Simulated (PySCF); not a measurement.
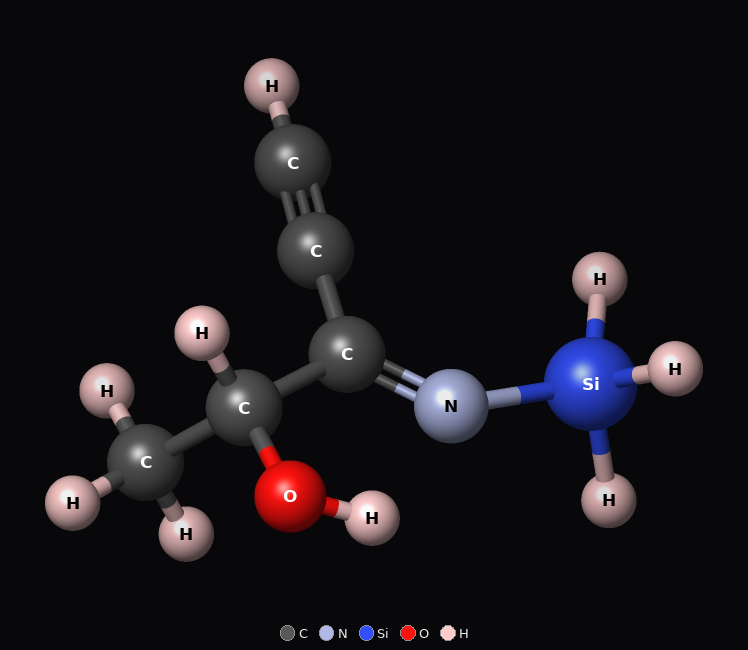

Computed geometry: GFN2-xTB optimisation. No frequency run is at hand to confirm it as a minimum. Level of theory: CAM-B3LYP/def2-SVPD, gas phase (PySCF 2.14.0). Excitations: vertical, linear response.

Computed properties:

The species is C5H9NOSi (`C#C/C(=N\[SiH3])[C@@H](C)O`).
- dipole moment: 3.23 D
- HOMO energy (Kohn–Sham orbital): −9.13 eV
- LUMO energy (Kohn–Sham orbital): −0.78 eV
- HOMO–LUMO gap: 8.36 eV
- mean static polarisability: 98.1 bohr³
- lowest vertical singlet excitation: 4.18 eV
- its oscillator strength: 0.001
- brightest of the 8 lowest singlets: 7.33 eV
- its oscillator strength: 0.20

The geometry is semi-empirical. Around Si such bond lengths and angles can be off by a tenth of an ångström or more and by several degrees, and values that hang on the shape move with them.

Run time: the TDDFT CAM-B3LYP/def2-SVPD run behind this (17 atoms in its input) took 2.1 min on one thread of Arm Neoverse N1, with a peak memory of 1.1 GiB. The host was shared with other jobs.
